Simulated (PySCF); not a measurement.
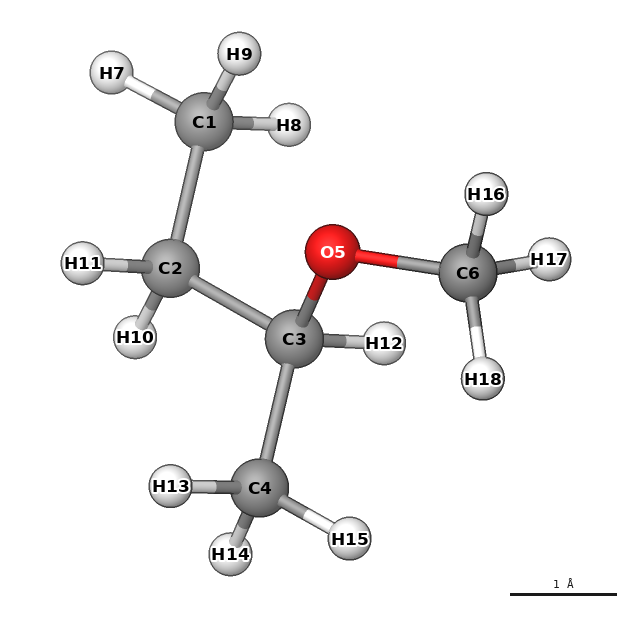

The atoms are numbered. Computed geometry: PBE0-D3(BJ)/def2-SVP optimisation. No frequency run is at hand to confirm it as a minimum.

Question: How are the neighbours of atom 6 arranged?

Answer: C6 has 4 neighbours (O5 at 1.39, H16 at 1.10, H17 at 1.11, H18 at 1.11 Å); the arrangement is tetrahedral.

Question: Describe the coordination of atom 4.

Answer: C4 has 4 neighbours (C3 at 1.52, H13 at 1.10, H14 at 1.10, H15 at 1.10 Å); the arrangement is tetrahedral.

Question: How are the neighbours of atom 3 arranged?

Answer: C3 has 4 neighbours (C2 at 1.52, C4 at 1.52, O5 at 1.41, H12 at 1.11 Å); the arrangement is tetrahedral.

Question: What is the geometry at C1?

Answer: C1 has 4 neighbours (C2 at 1.52, H7 at 1.10, H8 at 1.10, H9 at 1.10 Å); the arrangement is tetrahedral.

Question: What is the dihedral angle C4–C3–O5–C6?

Answer: 76° in size, that is gauche.

Run time: the PBE0-D3(BJ)/def2-SVP geometry optimisation behind this (18 atoms in its input) took 95 s (wall time) on one thread (processor not recorded).
